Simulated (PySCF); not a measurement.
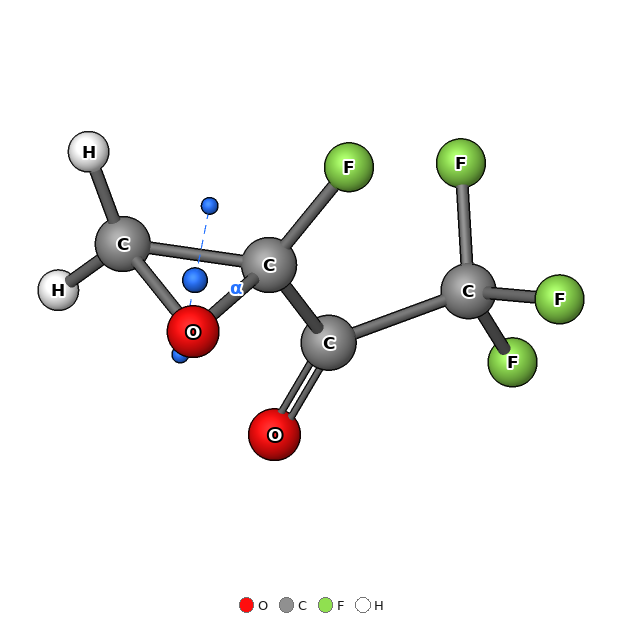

The small points mark where nucleus-independent chemical shifts (NICS) were computed: at the centre of each lettered ring and 1 Å above and below it. The computed structure is the end point of a GFN2-xTB optimisation. No frequency run is at hand to confirm it as a minimum. Properties computed with GIAO PBE0/pcSseg-1 NMR shielding, non-relativistic, gas phase (PySCF 2.14.0).

Give NICS(0), NICS(1) and the out-of-plane component NICS(1)zz for each ring (means of the two sides).

```
ring  members  NICS(0)  NICS(1)  NICS(1)zz
   α      C2O    −44.2     −5.4      −18.6
```

Values in ppm.

Timing: the PBE0/pcSseg-1 NMR shielding run behind this (12 atoms in its input) took 37 s on one thread (processor not recorded).
